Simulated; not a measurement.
# 1T-VSe2 monolayer in a perpendicular field, part 2 of 2

What dipole does a perpendicular field induce in the 1T-VSe2 monolayer? A positive field points along +c.

Plane-wave DFT, PBE-D3(BJ), built-in PAW (set soft_1); PAW set soft_1.

So far. Step 2 (Relaxation): The lattice constant a goes from 3.330 to 3.285 Å.

### Step 3. Atoms held, field 0

A sawtooth potential applies the field, turning back in the middle of the vacuum. With the dipole correction the typed value is the field outside the slab. The induced dipole is small, so the SCF threshold is tight.

The cell differs from the one that the last finished run ended in (c 37.992 → 21.178 Å).

input.yaml reads:

```yaml
crystal:
  lattice:
    - [3.2846998097, 0.0, 0.0]
    - [-1.6423499048, 2.844633479, 0.0]
    - [0.0, 0.0, 21.1781774955]
  atoms:
    - { symbol: Se, position: [0.6666666667, 0.3333333333, 0.4249657461], spin: -0.03 }
    - { symbol: V, position: [0.0, 0.0, 0.5], spin: 0.41 }
    - { symbol: Se, position: [0.3333333333, 0.6666666667, 0.5750342539], spin: -0.03 }
magnetization:
  spin_polarized: true
kpoints:
  mp_grid: { grid: [18, 18, 1] }
  band_path:
    path: [[0, 0, 0], [0.5, 0, 0], [0.33333333, 0.33333333, 0], [0, 0, 0]]
    npoints: 16
hamiltonian:
  xc: pbe
  dispersion: d3bj
  pseudopotentials: { kind: paw, paw: { folder: soft_1 } }
scf:
  occupations: { method: fermi_dirac, width: 0.02585 }
  convergence: { dr2_threshold: 1.0e-10 }
efield:
  axis: 3
  dipole_correction: true
  ramp_position: 0.97
  ramp_width: 0.06
  amplitude: 0
output:
  dos: { projected: true, e_range: [-6, 5] }
  write_potential: true
  write_density: true
  volumetric_format: npy
  elf: true
```

The run is started by

```console
> dft run input.yaml --threads 2 --pin off --max-ram 3072MiB --backend cpu --events-out ev --progress --plain --runs-dir out
```

Numbers of over 12 decimals in the logs are rounded to 6 here.

What it wrote:

```text
[...]
Crystal: 3 atoms, lattice volume = 197.884 Å³
Basis set: ecut = 420 eV, 3971 PW (Γ)
Bands: 28, of which v1, the nominal top of the filled ones, is band 23 counted from 1 (22 counted from 0)
Symmetry: 6 space group operations
k-points: 37 of 324 (time reversal used)
[...]
Starting moments: Σ|m| = 0.47 μB on 3 of 3 sites
[...]
SCF iter   1: F=—  HF=-13853.159025 eV  |F-HF|=—  |Δ(HF+E_count)|=         —  Δρ=1.04e-2 (↑1.04e-2 ↓9.59e-3)  dr2=1.50e0  dr2_m=5.20e-3  M=0.337 μB ∫|m|=0.398 μB  β_m=1.00  ethr=3.10e-3  p=0.000 e·Å  D=8.09e-14 V/Å  ΔV_dip=-0.00 eV  dr2_dipole=4.58e-9  V_vac-E_F(+/−)=5.71/5.71 eV  ⟨swp⟩=10.3  Hψ=10799  notcnv=0
[...]
efield: sawtooth ramp at fractional position 0.9700 (set: `efield.ramp_position`, or a place that a band, a saddle search or an elastic batch's reference lends), width 0.0600; the density the first Hamiltonian is built on has a dipole p = 0.000 e·Å; the dipole correction subtracts the counter field D = 8.09e-14 V/Å, which shifts the + side's vacuum level by -0.00 eV against the − side's; the planar-averaged density in the ramp window peaks in size at 3.2e-6 e/Å³
[...]
SCF iter   2: F=—  HF=-13853.185691 eV  |F-HF|=—  |Δ(HF+E_count)|=   2.67e-2  Δρ=6.00e-3 (↑5.45e-3 ↓6.00e-3)  dr2=3.12e-1  dr2_m=1.13e-3  M=0.370 μB ∫|m|=0.448 μB  β_m=0.42  ethr=3.10e-3  p=0.000 e·Å  D=3.03e-6 V/Å  ΔV_dip=-0.00 eV  dr2_dipole=2.91e-10  V_vac-E_F(+/−)=5.13/5.13 eV  ⟨swp⟩=2.0  Hψ=3288  notcnv=0  defer=74
density mixer auto → msr1: a metal under ldos (density of states about μ 1.07 of a free-electron gas's, 14 screened modes)
SCF iter   3: F=—  HF=-13853.558526 eV  |F-HF|=—  |Δ(HF+E_count)|=   3.73e-1  Δρ=3.28e-3 (↑2.67e-3 ↓3.28e-3)  dr2=2.56e-2  dr2_m=7.13e-3  M=0.427 μB ∫|m|=0.531 μB  β_m=0.62  ethr=6.94e-4  p=0.000 e·Å  D=1.35e-5 V/Å  ΔV_dip=-0.00 eV  dr2_dipole=2.48e-9  V_vac-E_F(+/−)=4.79/4.79 eV  ⟨swp⟩=2.1  Hψ=2914  notcnv=0  defer=74
[...]
SCF iter  12: F=-13853.651066 eV  HF=-13853.651066 eV  |F-HF|=6.55e-11  |Δ(HF+E_count)|=  4.42e-10  Δρ=6.42e-8 (↑6.42e-8 ↓5.75e-8)  dr2=3.74e-11  dr2_m=2.25e-12  M=0.516 μB ∫|m|=0.687 μB  ethr=1.00e-12  p=-0.000 e·Å  D=-4.81e-7 V/Å  ΔV_dip=0.00 eV  dr2_dipole=1.73e-12  V_vac-E_F(+/−)=4.93/4.93 eV  ⟨swp⟩=10.7  Hψ=7942  notcnv=0
SCF 1 converged in 12 iterations: F = -13853.651066 eV  dr2 = 3.74e-11
[...]
NSCF: frozen V_eff on 49 k-points
efield: sawtooth ramp at fractional position 0.9700 (kept from the solve that this one continues, or follows in the run), width 0.0600; the density the first Hamiltonian is built on has a dipole p = -0.000 e·Å; the dipole correction subtracts the counter field D = -4.81e-7 V/Å, which shifts the + side's vacuum level by +0.00 eV against the − side's; the planar-averaged density in the ramp window peaks in size at 2.8e-6 e/Å³
SCF converged after 12 iterations
Magnetization: 0.5159 μB (22.7580 up, 22.2420 down)
Absolute magnetization: 0.6857 μB (∫|ρ↑−ρ↓|, with the PAW one-centre terms)
[...]
Per-site moments (μB) at R_I (Å): [(-0.027614, 1.020604), (0.493165, 1.020604), (-0.027614, 1.020604)]
Free energy (F): -13853.651066 eV
[...]
Internal energy: -13853.647475 eV  (E = F + TS)
E sigma→0 (E₀):  -13853.649270 eV
Entropy (-TS):   -0.003591 eV (-1.197 meV/atom)
Fermi energy:    -0.258711 eV
Dipole field:    D = 0.000001 V/Å  (p = 0.000001 e·Å, saw-weighted, corrected)
Work function:   Φ+ = 4.9285 eV   Φ− = 4.9285 eV
Levels:          The Fermi level and band energies are counted from a zero that moves with the ramp; work functions are not
[...]
--- Band table (eV; the first three rows and the last of 74) ---
  k-point 0 ↑: bands = [... 19 lower, -2.5020, -0.5717, -0.5717, -0.5691, 0.7958, 0.7958, 3.1311, 3.1311, ... 1 higher]
  k-point 1 ↑: bands = [... 19 lower, -2.1929, -0.7262, -0.6563, -0.5765, 0.6858, 0.8396, 2.8807, 3.0814, ... 1 higher]
  k-point 2 ↑: bands = [... 19 lower, -1.9679, -1.2287, -0.8548, -0.6024, 0.5345, 0.9167, 2.3588, 2.9627, ... 1 higher]
  k-point 36 ↓: bands = [... 19 lower, -3.7183, -3.0002, -3.0002, 0.8489, 0.8489, 0.9604, 2.3614, 2.3614, ... 1 higher]
```

Elapsed: 41 s, on 2 threads of Arm Neoverse V1, shared host; peak memory 0.72 GiB.

This step gave:

```yaml
energy_at_zero_smearing: -13853.6493 eV
total_moment: 0.5159 μB
site_moments: -0.02761, 0.4932, -0.02761 μB
work_function_upper_face: 4.928 eV
dipole_along_the_normal: 1.42e-6 e·Å
```

Running mean over a fixed 2.5 Å (it still follows the layers) of the planar mean; the ramp of the sawtooth is left out. Table of electron's electrostatic potential energy less the Fermi level by z:

```csv
z (Å),electron's electrostatic potential energy less the Fermi level (eV)
3,4.93
4,4.93
5,4.93
6,4.89
7,4.14
8,0.943
9,-3.30
10,-7.04
11,-7.22
12,-4.26
13,0.280
14,3.66
15,4.86
16,4.92
17,4.93
18,4.93
```

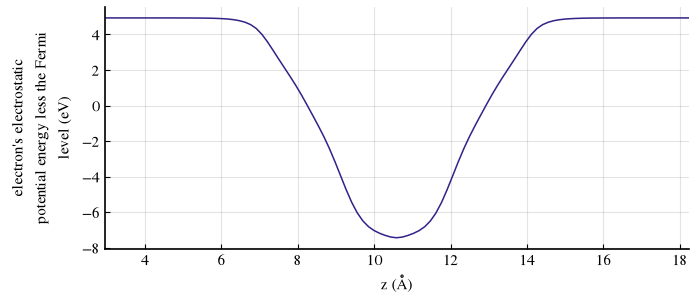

Electron's electrostatic potential energy less the Fermi level against z.

The density of states has structure finer than the step of the table below, so its rows give means over 0.5 eV, whole bins alone (the curve runs from -6 to 1.99 eV). Peaks (eV: height): total -4.76: 5.98, -3.35: 6.92, -2.36: 6.60, 0.67: 7.79, 0.75: 6.54, 1.00: 12.8, 1.14: 6.83; up -4.76: 4.25, -3.35: 4.99, -2.36: 4.49, -0.32: 4.88, 0.67: 7.31, 0.75: 6.18, 1.00: 11.2; down -4.70: 3.17, -2.31: 3.24, 0.20: 3.80, 1.14: 4.85, 1.20: 4.93, 1.39: 2.86, 1.55: 4.70.

Table of density of states by energy, zero at the Fermi level; means over each step; values in states/eV a cell:

```
energy (eV)  total     up   down
       -5.5  0.998  0.527  0.470
       -5.0   2.53   1.31   1.22
       -4.5   2.71   1.30   1.41
       -4.0   1.24  0.674  0.564
       -3.5   3.06   1.59   1.47
       -3.0   2.55   1.28   1.27
       -2.5   4.03   2.08   1.94
       -2.0   3.05   1.48   1.57
       -1.5   1.80  0.883  0.920
       -1.0   1.33  0.707  0.618
       -0.5   1.76   1.30  0.462
        0.0   1.83  0.647   1.19
        0.5   2.34   1.75  0.598
        1.0   4.60   2.52   2.08
        1.5   1.82      0   1.82
```

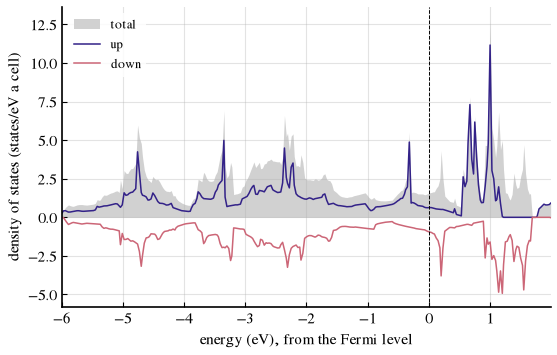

Density of states against energy. Down spins are drawn negative.

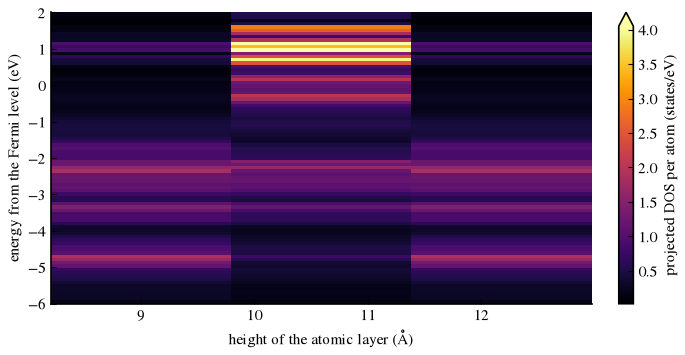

Projected DOS per atom over height of the atomic layer and energy from the Fermi level. Layers: Se V Se from below.

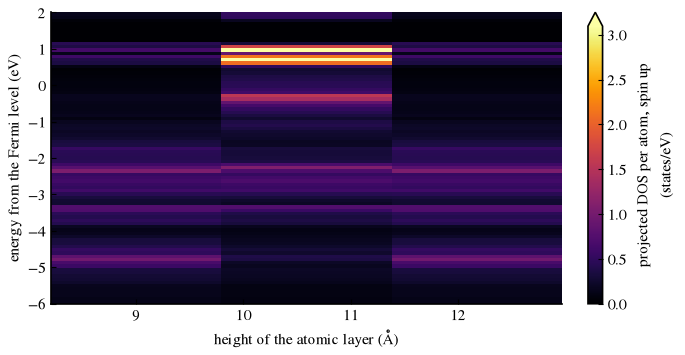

Projected DOS per atom, spin up over height of the atomic layer and energy from the Fermi level. Layers: Se V Se from below.

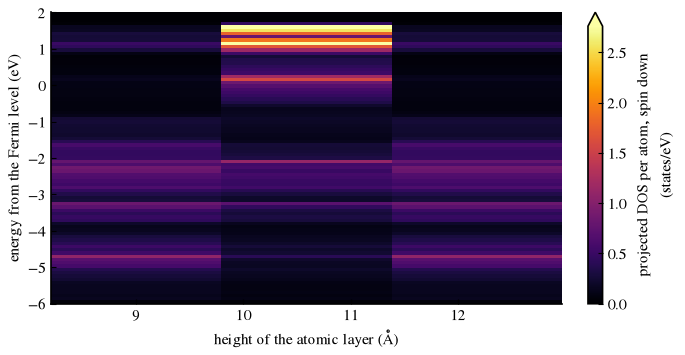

Projected DOS per atom, spin down over height of the atomic layer and energy from the Fermi level. Layers: Se V Se from below.

Deep bands are left out, so band numbers here count from the lowest band kept and differ from the log's. Electronic bands along the path, in eV, zero at the Fermi level; # counts the bands kept:

| point | up #5 | up #6 | up #7 | up #8 | down #5 | down #6 | down #7 | down #8 |
| --- | --- | --- | --- | --- | --- | --- | --- | --- |
| Γ | -0.31 | -0.31 | -0.31 | 1.05 | 0.21 | 0.21 | 0.22 | 1.01 |
| M | -2.39 | -1.03 | -0.87 | 0.64 | -2.37 | -0.89 | -0.59 | 1.18 |
| K | -2.82 | -2.82 | 0.61 | 0.63 | -2.74 | -2.74 | 1.11 | 1.11 |
| Γ | -0.31 | -0.31 | -0.31 | 1.05 | 0.21 | 0.21 | 0.22 | 1.01 |

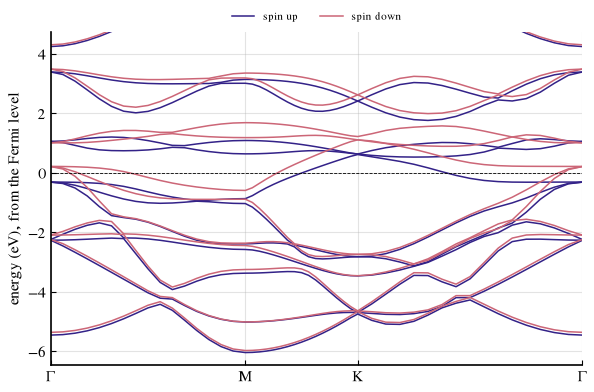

Electronic bands along the path; the two colours are the two spins.

Site moment by atom:

| atom | site moment (μB) |
| --- | --- |
| Se1 | -0.028 |
| V2 | 0.493 |
| Se3 | -0.028 |

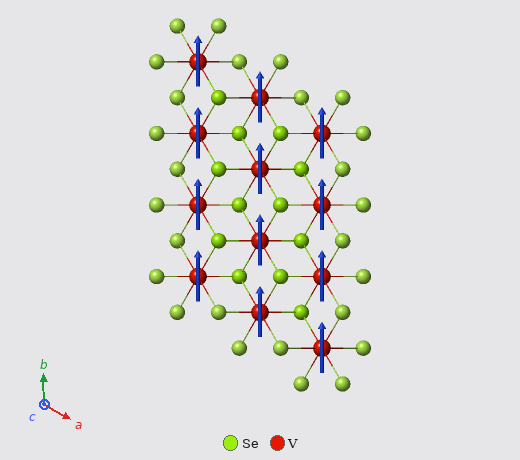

Site moment as arrows, the longest 0.493 μB. Up and down stand for the sign. Arrows give size and sign along the axis of quantisation, drawn up and down the page. 2×3×1 cells are drawn. Some periodic images of atoms are drawn too.

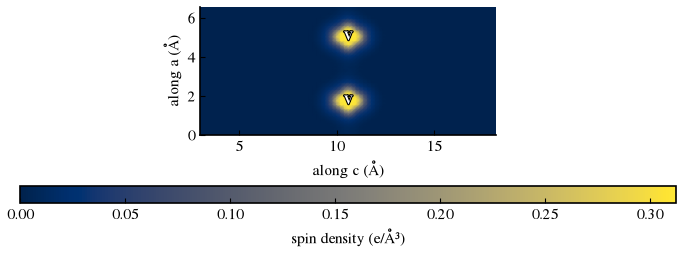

Spin density in the ca plane at fractional y = 0.000, with atoms of V within 0.2 Å of it. The map starts off the cell's origin, so that atoms lie inside it. The far vacuum is left out of the map.

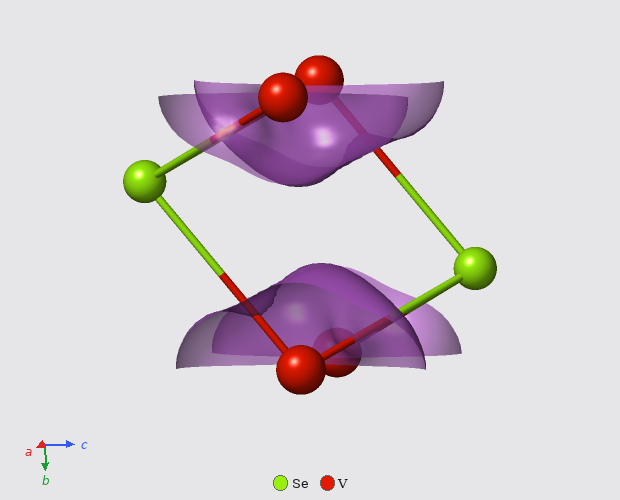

Surface of spin density = 0.023 e/Å³, which holds about 70 % of the integral of its size.

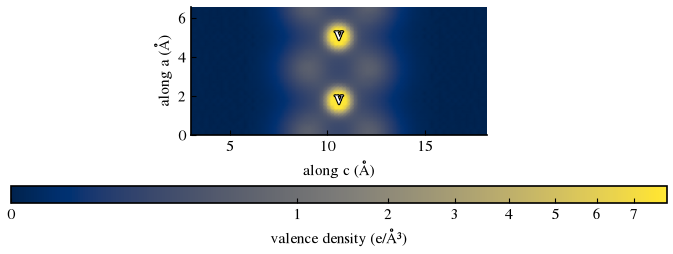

Valence density in the ca plane at fractional y = 0.000, with atoms of V within 0.2 Å of it. It is the smooth field of the valence electrons, not physical close to the nuclei. The map starts off the cell's origin, so that atoms lie inside it. The colour scale is stretched toward low values. The far vacuum is left out of the map.

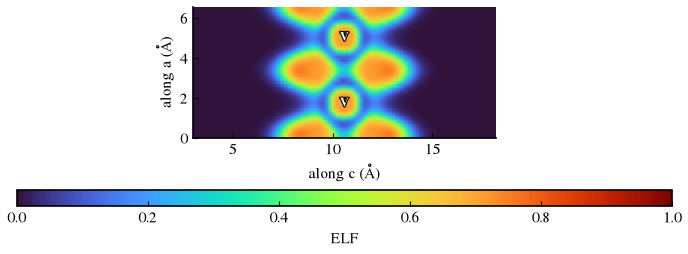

ELF in the ca plane at fractional y = 0.000, with atoms of V within 0.2 Å of it. It is the smooth field of the valence electrons, not physical close to the nuclei. The map starts off the cell's origin, so that atoms lie inside it. The far vacuum is left out of the map.

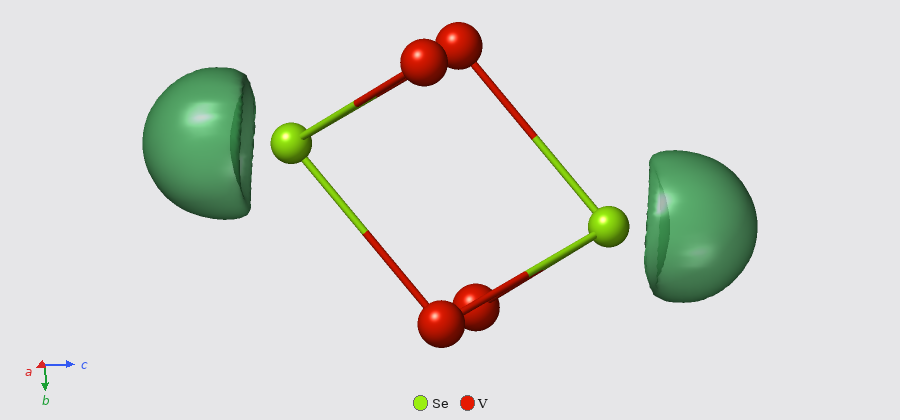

Surface of ELF = 0.81.

The work function of the upper face is 4.93 eV.

### Step 4. Single point, field 0.1 V/Å

input.yaml: that of step 3 with these lines changed.

```diff
@@ -26,7 +26,6 @@
   dipole_correction: true
-  ramp_position: 0.97
-  ramp_width: 0.06
-  amplitude: 0
+  ramp_position: 0.9481
+  ramp_width: 0.1039
+  amplitude: 0.1
 output:
-  dos: { projected: true, e_range: [-6, 5] }
   write_potential: true
@@ -34,2 +33 @@
   volumetric_format: npy
-  elf: true
```

What it wrote:

```text
[...]
Crystal: 3 atoms, lattice volume = 197.884 Å³
Basis set: ecut = 420 eV, 3971 PW (Γ)
Bands: 28, of which v1, the nominal top of the filled ones, is band 23 counted from 1 (22 counted from 0)
Symmetry: 6 space group operations
k-points: 37 of 324 (time reversal used)
[...]
Starting moments: Σ|m| = 0.47 μB on 3 of 3 sites
[...]
k-point 1 ↑: bands = [... 19 lower, -2.1936, -0.7267, -0.6569, -0.5770, 0.6853, 0.8391, 2.8800, 3.0809, ... 1 higher]
  k-point 2 ↑: bands = [... 19 lower, -1.9685, -1.2293, -0.8553, -0.6029, 0.5339, 0.9162, 2.3581, 2.9622, ... 1 higher]
  k-point 36 ↓: bands = [... 19 lower, -3.7188, -3.0107, -2.9908, 0.8477, 0.8490, 0.9599, 2.3601, 2.3615, ... 1 higher]
[key lines of the parts left out:]
SCF converged after 12 iterations
Magnetization: 0.5159 μB (22.7580 up, 22.2420 down)
Free energy (F): -13853.652479 eV
Fermi energy:    -0.259262 eV
Dipole field:    D = 0.025845 V/Å  (p = 0.028263 e·Å, saw-weighted, corrected)
```

The job ended after 40 s (2 threads; peak memory 0.72 GiB; 78 s of CPU time).

The dipole is 0.0283 e·Å.

### Step 5. Atoms held, field -0.1 V/Å

input.yaml: that of step 4 with these lines changed.

```diff
@@ -28,3 +28,3 @@
   ramp_width: 0.1039
-  amplitude: 0.1
+  amplitude: -0.1
 output:
```

What it wrote:

```text
[...]
Crystal: 3 atoms, lattice volume = 197.884 Å³
Basis set: ecut = 420 eV, 3971 PW (Γ)
Bands: 28, of which v1, the nominal top of the filled ones, is band 23 counted from 1 (22 counted from 0)
Symmetry: 6 space group operations
k-points: 37 of 324 (time reversal used)
[...]
Starting moments: Σ|m| = 0.47 μB on 3 of 3 sites
[...]
k-point 1 ↑: bands = [... 19 lower, -2.1934, -0.7266, -0.6567, -0.5768, 0.6854, 0.8392, 2.8801, 3.0810, ... 1 higher]
  k-point 2 ↑: bands = [... 19 lower, -1.9684, -1.2291, -0.8552, -0.6028, 0.5341, 0.9163, 2.3582, 2.9624, ... 1 higher]
  k-point 36 ↓: bands = [... 19 lower, -3.7186, -3.0105, -2.9907, 0.8478, 0.8491, 0.9600, 2.3603, 2.3617, ... 1 higher]
[key lines of the parts left out:]
SCF converged after 12 iterations
Magnetization: 0.5159 μB (22.7580 up, 22.2420 down)
Free energy (F): -13853.652479 eV
Fermi energy:    -0.259104 eV
Dipole field:    D = -0.025845 V/Å  (p = -0.028263 e·Å, saw-weighted, corrected)
```

It took 40 s on 2 threads; peak memory 0.72 GiB; 80 s of CPU time.

The dipole is -0.0283 e·Å.

### Step 6. Response, atoms held

This step: plane-wave DFT, PBE-D3(BJ), built-in PAW (set soft_1); response to a field along the normal, atoms held; PAW set soft_1.

The dipoles give the slope, and the difference of two potentials shows where the field is screened.

This step gave:

```yaml
equivalent_conductor_thickness_p_eps_0ae: 5.473 Å
distance_between_the_outer_atoms: 3.178 Å
```

The dipole of the cell by applied field:

```csv
applied field (V/Å),dipole of the cell (e·Å)
-0.1000,-0.0283
0.0000,1.4e-6
0.1000,0.0283
```

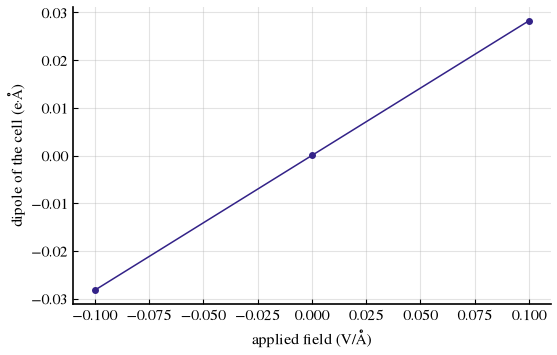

Dipole of the cell against applied field.

The total moment stays at 0.516 μB for applied field from -0.1 to 0.1 V/Å.

Local field over the applied field, running mean. From the potentials at -0.1 and 0.1 V/Å; running mean over 2.5 Å. Local field over applied field against z:

```
z (Å)  local field over applied field
    5                           0.995
    6                           0.961
    7                           0.783
    8                           0.442
    9                           0.132
   10                          0.0392
   11                          0.0327
   12                           0.100
   13                           0.379
   14                           0.728
   15                           0.945
   16                           0.993
   17                           0.999
```

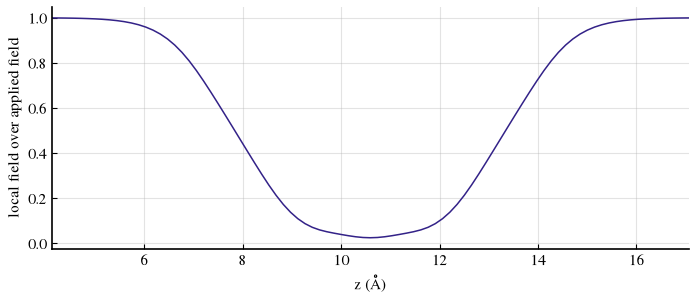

Local field over applied field against z.

Electrons, planar mean, per unit field. Table of induced electron density by z:

| z (Å) | induced electron density (e/Å³ per V/Å) |
| --- | --- |
| 5 | 2.1e-5 |
| 6 | 1.8e-4 |
| 7 | 0.00126 |
| 8 | 0.00362 |
| 9 | 7.0e-4 |
| 10 | -8.5e-4 |
| 11 | 8.1e-4 |
| 12 | -6.9e-4 |
| 13 | -0.00320 |
| 14 | -0.00170 |
| 15 | -2.6e-4 |
| 16 | -3.2e-5 |
| 17 | -3.3e-6 |

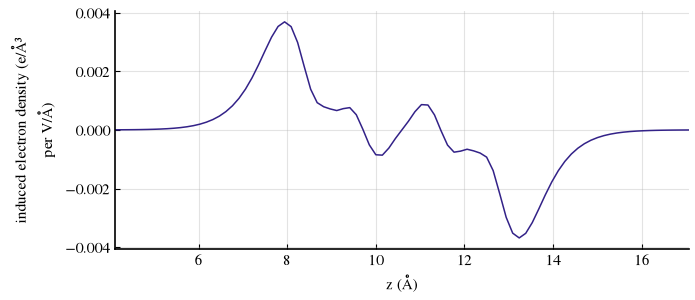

Induced electron density, plotted against z.

By hand: between -0.1 and 0.1 V/Å the dipole changes by 0.05653 e·Å, a slope of 0.2826 e·Å²/V. A perfect conductor of thickness t has p = ε₀AEt, so t = 180.95 × 0.2826 / 9.344 = 5.47 Å (e/ε₀ = 180.95 V·Å, A in Å²).

The induced dipole is that of a conductor 5.47 Å thick.

### Step 7. What came out

```json
{"gap without field": "none", "work function, upper face": "4.93 eV", "equivalent conductor thickness, atoms held": "5.47 Å"}
```

**Reading.** The induced dipole equals that of a perfect conductor 5.47 Å thick, while the outer atoms lie 3.18 Å apart. There is no gap over 0.03 eV, with or without the field. For an open d or f shell that can be the fault of a semilocal functional without a Hubbard term. The magnetic order is the one reached from the typed start; other orders were not compared. Spin-orbit coupling is left out.

[Logs are printed without paths, hosts, clocks, repeated set-up lines and the standing remarks that a program may print on its own settings, such as how far it seeks lower states.]

[Hosts, paths, dates, database ids (printed as entryN), source tags and the programs' standing remarks are cut or masked in the printed files.]

[Maps of the electrostatic potential energy from the program leave out the sawtooth potential of an applied field or a dipole correction, so their vacuum need not be flat; planar profiles and work functions include it.]
